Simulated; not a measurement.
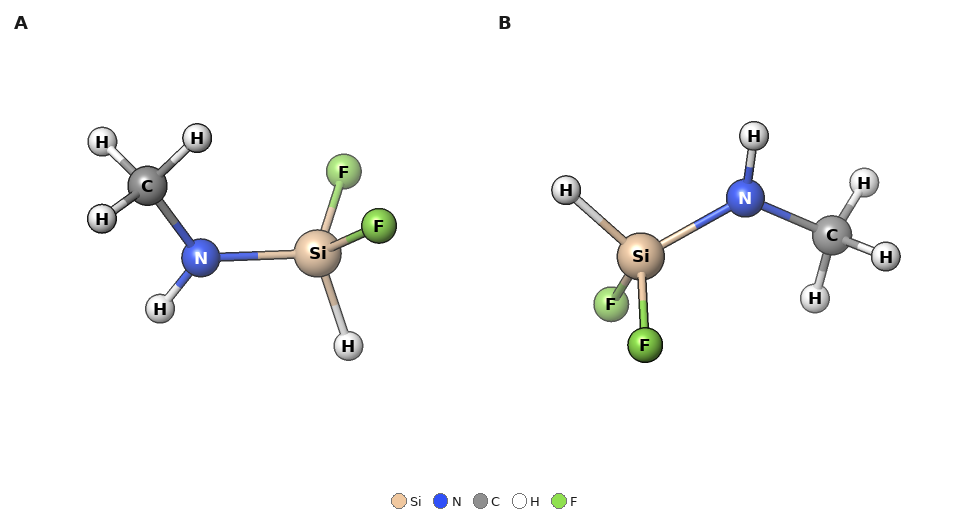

Depth is shown by fading: the farther an atom, the more it takes the colour of the background. The geometry was computed by an optimisation with PBE0-D4/def2-TZVP.

### Are A and B the same structure? If not, how do they differ?

No. They are mirror images that no rotation superimposes: the geometry of CH5F2NSi is chiral (C1). Their energies are equal.

Timing: the PBE0-D4/def2-TZVP run behind this (10 atoms in its input) took 33 s (wall time) on 4 threads (processor not recorded). The program was a development build.
